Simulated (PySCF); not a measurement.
C8H14OSi

Input file:

```
{"job": {"kind": "nmr", "xc": "PBE0", "basis": "pcSseg-1"}, "charge": 0, "multiplicity": 1}
O      3.883442     0.659056    -1.248531
C      3.031257     1.136891    -0.554002
C      1.964585     0.380982     0.184491
C      2.089837    -1.137578     0.039854
Si     0.340438    -1.819327     0.356750
C     -0.471479    -0.082430     0.338685
C     -1.805243     0.005425    -0.356763
C     -2.768117     1.102070    -0.009076
C     -3.061938    -0.311802     0.394132
C      0.581268     0.806940    -0.334062
H      2.954653     2.237332    -0.423676
H      2.029781     0.666285     1.241372
H      2.430521    -1.364579    -0.971252
H      2.851059    -1.524689     0.714350
H      0.193998    -2.482737     1.654813
H     -0.147864    -2.676566    -0.723567
H     -0.603728     0.267698     1.367687
H     -1.773120    -0.298938    -1.396654
H     -2.484403     1.800528     0.763881
H     -3.359427     1.546259    -0.795260
H     -3.853222    -0.837597    -0.117641
H     -2.975882    -0.571198     1.438495
H      0.395376     1.865664    -0.141162
H      0.546471     0.652073    -1.415307
```

Command:

```sh
OMP_NUM_THREADS=1 python probes_run.py task.json out
```

Geometry: GFN2-xTB.

All numbers below come from PBE0/pcSseg-1, SCF density, gas phase, non-relativistic (PySCF 2.14.0).

Question: Predict the electron density and electron localisation function between the atoms.

Answer: C–C (1.50 Å): the density is about 1.6 e/Å³ at the midpoint; the ELF peaks at about 0.90 between the atoms; a covalent bond.
C–H (1.08 Å): ρ at the midpoint is about 2 e/Å³; the ELF climbs to about 1 towards the hydrogen, as it does in any bond to H: a covalent bond by its length.

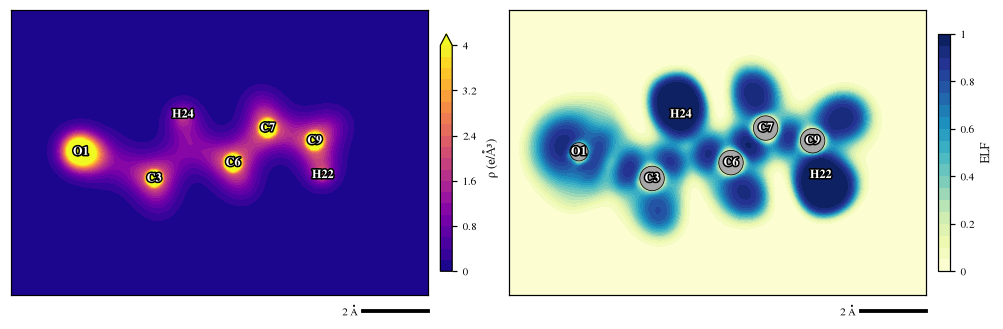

Computed electron density and electron localisation function on the plane of atoms C7, C9 and H22, in this order. Grey discs cover the atomic cores in the ELF map. 

Timing: the PBE0/pcSseg-1 NMR shielding run behind this (24 atoms in its input) needed 71 s of wall time on one thread of Arm Neoverse V2, with a peak memory of 1.2 GiB. The host was shared, so the time is rough.
